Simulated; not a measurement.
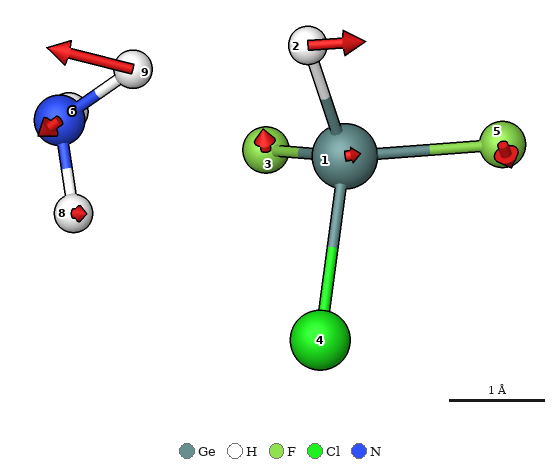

This is a relaxation of GeNH$_{4}$ClF$_{2}$. The starting structure is drawn; red arrows show the displacements, 2 times their true length. The two geometries are superimposed by the best rigid fit.

Style: ball-and-stick. Shown at a tilt.

The run was meant to prepare an end point of a later path (reaction) calculation, from a guessed geometry; whether the relaxed structure still is that end point isn't judged here.

All numbers below come from an electronic-structure code, RKS r2SCAN/def2-SVP.

Input file:
```yaml
crystal:
  periodic: [false, false, false]
  atoms:
    - { symbol: Ge, position_ang: [-0.160059, -0.105805, -0.032879] }
    - { symbol: H, position_ang: [-0.267245, -0.050517, 1.499885] }
    - { symbol: F, position_ang: [1.478773, -0.03984, -0.566054] }
    - { symbol: Cl, position_ang: [-1.28612, 1.380373, -1.062937] }
    - { symbol: F, position_ang: [-0.714514, -1.631611, -0.610262] }
    - { symbol: "N", position_ang: [1.101638, 2.319981, 1.452463] }
    - { symbol: H, position_ang: [1.845619, 1.829065, 0.956936] }
    - { symbol: H, position_ang: [0.52489, 2.783242, 0.751451] }
    - { symbol: H, position_ang: [0.511818, 1.601113, 1.909196] }
basis:
  gaussian: { orbitals: def2-SVP }
hamiltonian:
  xc: r2scan
relax:
  f_tol: 0.03
  max_steps: 50
```

Run as
```bash
dft run input.yaml --threads 4 --pin off --max-ram 5120MiB --backend cpu --events-out ev --progress --plain --runs-dir out
```

**Which element moves most?**

Hydrogen: up to 0.48 Å, against 0.19 Å for fluorine.

**Describe the change and its energy.**

The energy falls by 2.52 kcal/mol in 6 accepted moves (8 points after the start). The largest force component goes from 0.79 to 0.025 eV/Å. The line search rejected the trial steps at points 3, 6 of the run, counted from 0. H9 moves most after the best rigid fit: 0.48 Å. By element the largest moves are H 0.48 Å, F 0.19 Å, N 0.16 Å, Ge 0.09 Å, Cl 0.03 Å. Among the contacts that change: Ge1–H2 1.538 → 1.517 Å, N6–H9 1.036 → 1.018 Å. Cost: 21 s on 4 threads of Arm Neoverse V2, with other jobs on the host, peak memory 0.2 GiB.
